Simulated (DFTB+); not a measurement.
# Energy and gradient calculation, with input and output: CH$_{4}$ClGe

- system: CH$_{4}$ClGe, multiplicity 2, SMILES Cl[CH2][GeH2]
- method: GFN1-xTB, R-SCC, dispersion built in, COSMO solvent dichloromethane (DFTB+ 25.1)

The geometry comes from this level: GFN2-xTB.

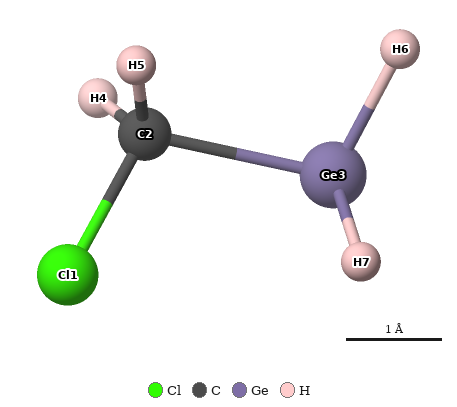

*The structure as given in the input (ball-and-stick view, seen at a tilt; atoms are numbered from 1 in the order of the input). Sticks mark near contacts.*

Bond lengths as drawn: C–Cl 1.76 Å, C–Ge 2.04 Å, C–H 1.09 Å and Ge–H 1.56 to 1.57 Å.

Summary

```json
{"quantity": "outcome", "value": "converged"}
{"quantity": "total energy", "value": "−10.115267 hartree"}
{"quantity": "solvation energy", "value": "−0.001713 hartree"}
{"quantity": "basis functions", "value": "30"}
{"quantity": "largest force", "value": "1.021 eV/Å"}
{"quantity": "dipole moment", "value": "2.64 D"}
{"quantity": "hardware", "value": "1 thread of Intel Xeon (Sapphire Rapids), 16 GiB of memory available, shared host"}
{"quantity": "peak memory", "value": "0.072 GiB"}
```

Remarks

Settings chosen away from the usual ones: angular_grid. These settings are looser than, or depart from, a standard set-up, so the numbers are not reference values for this system. Further notes kept with the run: no spin polarisation.

Input file (dftb_in.hsd)
```
# GFN1-XTB energy and gradient
Geometry = GenFormat {
  <<< "start.gen"
}

Hamiltonian = xTB {
  Method = "GFN1-xTB"
  Filling = Fermi {
    Temperature [Kelvin] = 300
  }
  SpinPolarisation = Colinear {
    UnpairedElectrons = 1
  }
  SpinConstants = {
    ShellResolvedSpin = No
    Cl = 0.0
    C = 0.0
    Ge = 0.0
    H = 0.0
  }
  Solvation = Cosmo {
    Solvent = fromName {
      "dichloromethane"
    }
    RadiiScaling = {
      Cl = 1.1
      C = 1.1
      Ge = 1.1
      H = 1.1
    }
    AngularGrid = 26
    FreeEnergyShift [kcal/mol] = 0.0
    Solver = DomainDecomposition {
      MaxMoment = 10
      Accuracy = 1e-08
    }
  }
}

Analysis = {
  PrintForces = Yes
}

Options = {
  WriteResultsTag = Yes
}

ParserOptions = {
  ParserVersion = 14
}
```

File start.gen
```
7 C
Cl C Ge H
   1  1     -0.025320     -1.558680     -1.388890
   2  2     -0.681900     -0.245740     -0.416950
   3  3      0.882020      0.931220      0.175410
   4  4     -1.435980      0.269960     -1.003840
   5  4     -1.136590     -0.676350      0.473230
   6  4      0.438440      1.406130      1.604330
   7  4      1.959340     -0.126540      0.556720
```

Run as:
```bash
dftb+ > output.log
```

Log
```
|  DFTB+ development version (commit: a23bfb2)

Reading input file 'dftb_in.hsd'
Parser version: 14

--------------------------------------------------------------------------------

Processed input in HSD format written to 'dftb_pin.hsd'

Starting initialization...
--------------------------------------------------------------------------------
OpenMP threads:              1
Chosen random seed:          196085658
Current stacksize:           unlimited
Mode:                        Static calculation
Self consistent charges:     Yes
SCC-tolerance:                 0.100000E-04
Max. scc iterations:                    100
Shell resolved Hubbard:      Yes
Spin polarisation:           Yes
Nr. of up electrons:            10.000000
Nr. of down electrons:           9.000000
Periodic boundaries:         No
Electronic solver:           Relatively robust
Mixer:                       Broyden mixer
Mixing parameter:                  0.200000
Nr. of chrg. vec. in memory:            100
Max. SCC-cycles:                        100
tblite library version:      0.3.0
-> parametrization:          GFN1-xTB
-> repulsion:                Yes
-> dispersion:               Yes
-> halogen bonding:          Yes
-> electrostatics:           Yes
   -> isotropic:             Yes
   -> anisotropic:           No
   -> third-order:           Yes
Electronic temperature:              0.950045E-03 H      0.258520E-01 eV
Initial charges:             Set automatically (system chrg:   0.000E+00)
Included shells:            Cl:  s, p, d
                             C:  s, p
                            Ge:  s, p, d
                             H:  s, s2
Solvation:                   conductor like screening model
Dielectric constant:           7.000000E+00
Free energy shift:             0.000000E+00 H      0.000000E+00 eV
Grid points:                   1.820000E+02 total            26 per atom
Solver:                      domain decomposition
SASA model:                  No
Solvated fields rescaled:    Yes
Spin coupling constants:     Cl  1(s)-1(s):   0.000000E+00
                             Cl  1(s)-2(p):   0.000000E+00
                             Cl  1(s)-3(d):   0.000000E+00
                             Cl  2(p)-1(s):   0.000000E+00
                             Cl  2(p)-2(p):   0.000000E+00
                             Cl  2(p)-3(d):   0.000000E+00
                             Cl  3(d)-1(s):   0.000000E+00
                             Cl  3(d)-2(p):   0.000000E+00
                             Cl  3(d)-3(d):   0.000000E+00
                             C   1(s)-1(s):   0.000000E+00
                             C   1(s)-2(p):   0.000000E+00
                             C   2(p)-1(s):   0.000000E+00
                             C   2(p)-2(p):   0.000000E+00
                             Ge  1(s)-1(s):   0.000000E+00
                             Ge  1(s)-2(p):   0.000000E+00
                             Ge  1(s)-3(d):   0.000000E+00
                             Ge  2(p)-1(s):   0.000000E+00
                             Ge  2(p)-2(p):   0.000000E+00
                             Ge  2(p)-3(d):   0.000000E+00
                             Ge  3(d)-1(s):   0.000000E+00
                             Ge  3(d)-2(p):   0.000000E+00
                             Ge  3(d)-3(d):   0.000000E+00
                             H   1(s)-1(s):   0.000000E+00
                             H   1(s)-2(s):   0.000000E+00
                             H   2(s)-1(s):   0.000000E+00
                             H   2(s)-2(s):   0.000000E+00
Extra options:
                             Mulliken analysis
                             Force calculation
Force type                   original

--------------------------------------------------------------------------------

***  Geometry step: 0

 iSCC Total electronic   Diff electronic      SCC error
    1   -0.10094229E+02    0.00000000E+00    0.50602003E+00
    2   -0.90298868E+01   -0.10094229E+02    0.12950679E+01
    3   -0.10109630E+02    0.10643423E+01    0.25116572E+00
    4   -0.10153607E+02   -0.10797429E+01    0.17330346E+00
    5   -0.10164195E+02   -0.43977461E-01    0.11952853E+00
    6   -0.10166650E+02   -0.10588163E-01    0.28680571E-01
    7   -0.10166836E+02   -0.24551278E-02    0.10350314E-01
    8   -0.10166856E+02   -0.18562848E-03    0.35730276E-02
    9   -0.10166858E+02   -0.19825428E-04    0.25416848E-02
   10   -0.10166860E+02   -0.16416708E-05    0.14716904E-02
   11   -0.10166861E+02   -0.23613190E-05    0.48994449E-03
   12   -0.10166861E+02   -0.95437716E-06    0.51143362E-04
   13   -0.10166861E+02   -0.93900828E-07    0.34008683E-04
   14   -0.10166861E+02   -0.72527406E-09    0.31240621E-05

Total Energy:                      -10.1152665543 H         -275.2504 eV
Extrapolated to 0K:                -10.1152665543 H         -275.2504 eV
Total Mermin free energy:          -10.1152665543 H         -275.2504 eV
Force related energy:              -10.1152665543 H         -275.2504 eV

Cavity information written to dftbp.cosmo

--------------------------------------------------------------------------------
--------------------------------------------------------------------------------
SCC                                    +       0.07 ( 92.7%)       0.09 ( 94.6%)
--------------------------------------------------------------------------------
Missing                                +       0.01 (  7.3%)       0.01 (  5.4%)
Total                                  =       0.08 (100.0%)       0.09 (100.0%)
--------------------------------------------------------------------------------
```

Cost: the DFTB+ run behind this (7 atoms in its input) needed 0.12 s of wall time on one thread of Intel Xeon Platinum 8488C (Sapphire Rapids). The machine was shared, so the time is rough.
